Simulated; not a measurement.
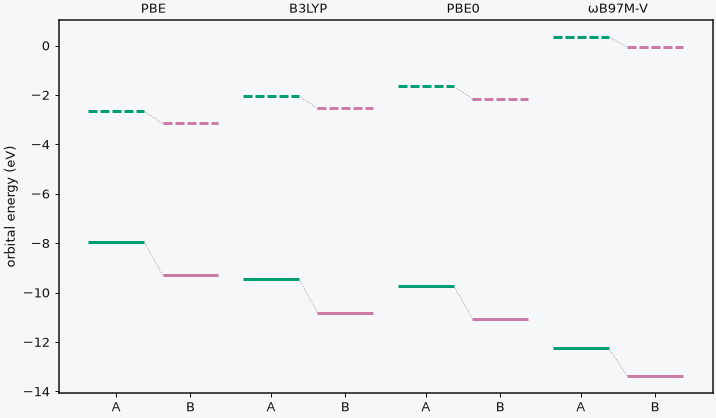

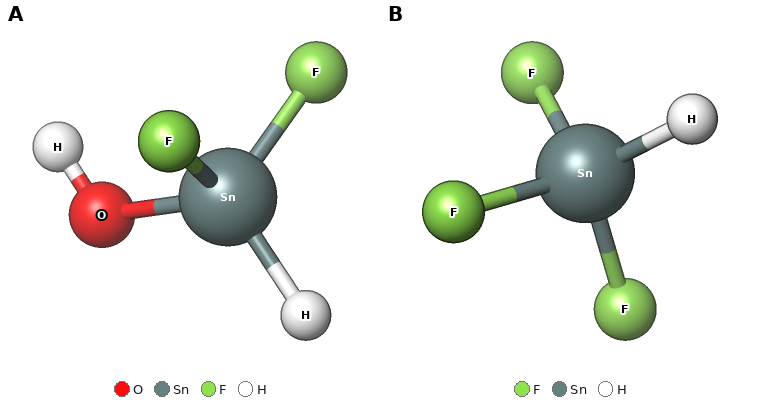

One change: A, SnH₂OF₂ (SMILES [OH][SnH]([F])[F]), becomes B, SnHF₃ (SMILES [F][SnH]([F])[F]). OH on Sn is replaced by F. HOMO (solid) and LUMO (dashed) computed in def2-TZVPP at PBE0-D4/def2-TZVP geometries, both minima by their frequencies, gas phase. Empty levels above zero depend strongly on the basis.

What does the change do to HOMO and LUMO?

PBE: the HOMO falls by 1.35 eV, the LUMO falls by 0.50 eV, and the separation goes from 5.29 to 6.13 eV. B3LYP: the HOMO falls by 1.35 eV, the LUMO falls by 0.50 eV, and the separation goes from 7.41 to 8.26 eV. PBE0: the HOMO falls by 1.31 eV, the LUMO falls by 0.49 eV, and the separation goes from 8.08 to 8.90 eV. ωB97M-V: the HOMO falls by 1.13 eV, the LUMO falls by 0.40 eV, and the separation goes from 12.59 to 13.32 eV.

Do the functionals agree on the effect?

They agree on the direction for both levels; the HOMO shift lies between −1.35 and −1.13 eV and the LUMO shift between −0.50 and −0.40 eV, while the separations themselves differ by up to 7.3 eV between functionals.

Caveats: core potentials past krypton; spin-orbit coupling is left out, and with Sn it can shift these values.
